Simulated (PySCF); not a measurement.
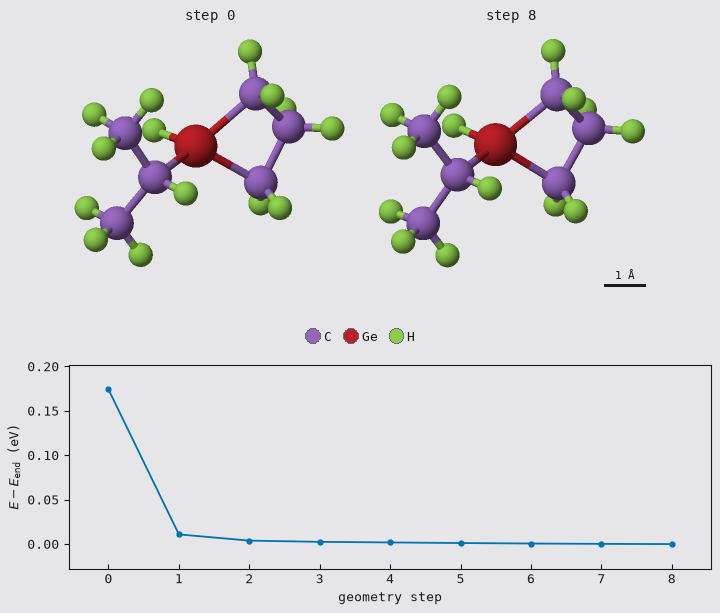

First and last geometry of a relaxation of C6H14Ge, with the history of the run. A ball-and-stick model, seen at a tilt.

The start comes from GFN2-xTB. Its atoms were then displaced at random by about 0.01 Å.

Theory: PBE0-D3(BJ)/def2-SVP geometry optimisation, gas phase (PySCF 2.14.0, density-fitted response routines). 

### What do the curves and the structures tell?

It converged. After 8 geometry steps the energy has fallen by 0.174 eV. The largest move after the best rigid fit is that of an H atom, 0.16 Å. By element the largest moves are H 0.16 Å, C 0.13 Å, Ge 0.06 Å. Among the contacts that change: C–Ge 2.059 → 1.969 Å, C–H 1.061 → 1.099 Å, C–C 1.493 → 1.525 Å, C–C 1.526 → 1.549 Å. Among the angles between lasting bonds that change: C–C–H 108.8° → 112.1°, H–C–H 110.0° → 107.5°, C–C–H 109.9° → 112.0°. The run took 2.1 min on 1 thread of INTEL(R) XEON(R) PLATINUM 8581C CPU @ 2.10GHz (shared host).

```csv
step,"E − E(0), eV"
0,0.0000
1,-0.1633
2,-0.1703
3,-0.1717
4,-0.1723
5,-0.1730
6,-0.1736
7,-0.1739
8,-0.1742
```

Hardware: one thread of Intel Xeon Platinum 8581C. The machine was shared with other jobs.
